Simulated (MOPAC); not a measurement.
**CH5BOSi (SMILES OC1B[SiH2]1): PM7**

What is the energy change on altering one bond length of CH5BOSi at PM7? 

The calculation is run with MOPAC 23.2.5.

4 further runs of the same task are left out: 1 that didn't finish, 3 set aside as unsound or not needed.

### 1 Starting point

The species is CH5BOSi (9 atoms), meant as a singlet with charge 0. As SMILES, `OC1B[SiH2]1`. Geometry: a rough force-field guess. This is one conformer, not always the lowest.

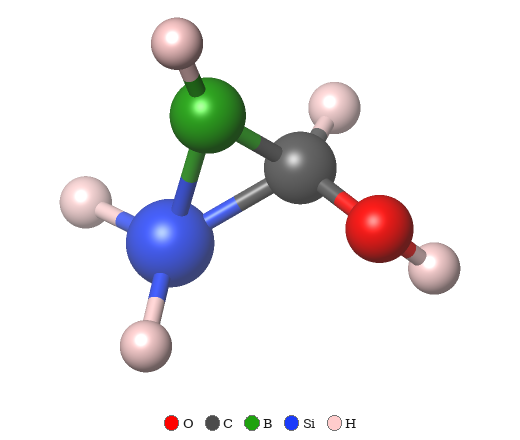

Viewed from a chosen angle; oxygen red, carbon dark grey, boron green, silicon blue, hydrogen pink.

### 2 The response to a field at PM7

ch5bosi.mop

```
PM7 STATIC 1SCF THREADS=1 AUX(PRECISION=6)
PM7 polarizability

O     0.000000  0    0.000000  0    0.000000  0   0   0   0
C     1.373308  1    0.000000  0    0.000000  0   1   0   0
B     1.546527  1  108.582840  1    0.000000  0   2   1   0
Si    1.748337  1  113.551940  1  -78.442330  1   2   1   3
H     1.051811  1  104.335990  1  174.590500  1   1   2   3
H     1.128389  1  118.074380  1  -50.793550  1   2   1   5
H     1.236958  1  151.390560  1  -61.790590  1   3   2   6
H     1.475646  1  118.116530  1  161.033920  1   4   2   6
H     1.512015  1  121.638910  1  179.960010  1   4   8   2
```

The run is started by

```console
$ mopac ch5bosi.mop
```

ch5bosi.out:

```text
MOPAC v23.2.5
PM7 CALCULATION RESULTS
[...]
           Empirical Formula: C H5 O B Si  =     9 atoms
      MOLECULAR POINT GROUP   :   C1
[...]
     SCF FIELD WAS ACHIEVED
[...]
          FINAL HEAT OF FORMATION =         17.12104 KCAL/MOL =      71.63441 KJ/MOL
          COSMO AREA              =        114.55 SQUARE ANGSTROMS
          COSMO VOLUME            =        104.80 CUBIC ANGSTROMS
          IONIZATION POTENTIAL    =          9.198609 EV
          HOMO LUMO ENERGIES (EV) =         -9.199 -1.070
          NO. OF FILLED LEVELS    =         11
          MOLECULAR WEIGHT        =         71.9454         POINT GROUP:  C1
[...]
              NET ATOMIC CHARGES AND DIPOLE CONTRIBUTIONS
  ATOM NO.   TYPE          CHARGE      No. of ELECS.   s-Pop       p-Pop       d-Pop
    1          O          -0.422502        6.4225     1.86947     4.55303
    2          C          -0.181620        4.1816     1.06210     3.11952
    3          B           0.083975        2.9160     0.74111     2.17491
    4         Si          -0.092864        4.0929     0.83607     3.12193     0.13486
    5          H           0.306766        0.6932     0.69323
    6          H           0.169161        0.8308     0.83084
    7          H           0.059046        0.9410     0.94095
    8          H           0.043872        0.9561     0.95613
    9          H           0.034166        0.9658     0.96583
 DIPOLE           X         Y         Z       TOTAL
 POINT-CHG.     1.209    -0.703     0.444     1.468
 HYBRID        -0.754    -1.071    -0.039     1.311
 SUM            0.455    -1.774     0.405     1.876
[...]
          CARTESIAN COORDINATES
    NO.       ATOM         X         Y         Z
     1         O       -1.5604   -0.3696   -0.2513
     2         C       -0.5337    0.1034    0.5285
     3         B        0.0883    1.3352   -0.1697
     4        Si        1.0510   -0.3608   -0.0460
     5         H       -1.8690   -1.2517    0.2314
     6         H       -0.7120    0.2028    1.6383
     7         H        0.0529    2.5242   -0.5089
     8         H        1.1650   -0.8935   -1.4174
     9         H        2.2593   -0.2145    0.8510
 ENERGY OF "REORIENTED" SYSTEM WITHOUT FIELD:       17.12101 Kcal/mol
[...]
 * JOB ENDED NORMALLY *
[...]
```

It took 0.14 s on 1 thread of Arm Neoverse N1, shared host.

### 3 The distorted shape

mol.mop

```
STATIC 1SCF PM7 AUX(PRECISION=6) T=10M THREADS=1
polarizability of CH5BOSi
OC1B[SiH2]1
O     0.000000  0    0.000000  0    0.000000  0   0   0   0
C     1.373308  1    0.000000  0    0.000000  0   1   0   0
B     1.546527  1  108.582840  1    0.000000  0   2   1   0
Si    1.748337  1  113.551940  1  -78.442330  1   2   1   3
H     1.157000  1  104.335970  1  174.590500  1   1   2   3
H     1.128389  1  118.074380  1  -50.793540  1   2   1   5
H     1.236958  1  151.390560  1  -61.790590  1   3   2   6
H     1.475646  1  118.116530  1  161.033920  1   4   2   6
H     1.512015  1  121.638910  1  179.960010  1   4   8   2
```

The run is started by

```console
$ mopac mol.mop
```

mol.out:

```text
MOPAC v23.2.5
PM7 CALCULATION RESULTS
[...]
           Empirical Formula: C H5 O B Si  =     9 atoms
      MOLECULAR POINT GROUP   :   C1
[...]
     SCF FIELD WAS ACHIEVED
[...]
          FINAL HEAT OF FORMATION =         23.00311 KCAL/MOL =      96.24503 KJ/MOL
          COSMO AREA              =        115.23 SQUARE ANGSTROMS
          COSMO VOLUME            =        105.45 CUBIC ANGSTROMS
          IONIZATION POTENTIAL    =          9.155223 EV
          HOMO LUMO ENERGIES (EV) =         -9.155 -1.040
          NO. OF FILLED LEVELS    =         11
          MOLECULAR WEIGHT        =         71.9454         POINT GROUP:  C1
[...]
              NET ATOMIC CHARGES AND DIPOLE CONTRIBUTIONS
  ATOM NO.   TYPE          CHARGE      No. of ELECS.   s-Pop       p-Pop       d-Pop
    1          O          -0.421898        6.4219     1.89011     4.53179
    2          C          -0.182154        4.1822     1.06231     3.11984
    3          B           0.080405        2.9196     0.74075     2.17884
    4         Si          -0.096887        4.0969     0.83546     3.12640     0.13503
    5          H           0.317888        0.6821     0.68211
    6          H           0.167972        0.8320     0.83203
    7          H           0.058643        0.9414     0.94136
    8          H           0.042837        0.9572     0.95716
    9          H           0.033195        0.9668     0.96681
 DIPOLE           X         Y         Z       TOTAL
 POINT-CHG.     1.043    -0.949     0.471     1.486
 HYBRID        -0.731    -1.018    -0.041     1.254
 SUM            0.312    -1.967     0.429     2.038
[...]
          CARTESIAN COORDINATES
    NO.       ATOM         X         Y         Z
     1         O       -1.5611   -0.3610   -0.2554
     2         C       -0.5335    0.1050    0.5275
     3         B        0.0946    1.3367   -0.1655
     4        Si        1.0500   -0.3638   -0.0466
     5         H       -1.9053   -1.3317    0.2716
     6         H       -0.7130    0.2012    1.6373
     7         H        0.0645    2.5270   -0.5005
     8         H        1.1636   -0.8920   -1.4197
     9         H        2.2577   -0.2257    0.8526
 ENERGY OF "REORIENTED" SYSTEM WITHOUT FIELD:       23.00308 Kcal/mol
[...]
 * JOB ENDED NORMALLY *
[...]
```

Run time: 0.14 s. Hardware: 1 thread of Arm Neoverse N1, shared host.

### 4 What came out

At PM7:

```
                                                         quantity          value
                                       first shape: dipole moment         1.88 D
                                         first shape: HOMO energy       -9.20 eV
                                         first shape: LUMO energy       -1.07 eV
                                       first shape: HOMO–LUMO gap        8.13 eV
                                   first shape: heat of formation  17.1 kcal/mol
                                   distorted shape: dipole moment         2.04 D
                                     distorted shape: HOMO energy       -9.15 eV
                                     distorted shape: LUMO energy       -1.04 eV
                                   distorted shape: HOMO–LUMO gap        8.11 eV
                               distorted shape: heat of formation  23.0 kcal/mol
energy change with the O1–H5 bond stretched from 1.052 to 1.157 Å       0.255 eV
```

In words: With the O1–H5 bond stretched from 1.052 to 1.157 Å the energy rises by 0.26 eV (5.9 kcal/mol). The first shape isn't relaxed at this level, so the change isn't measured from a minimum.
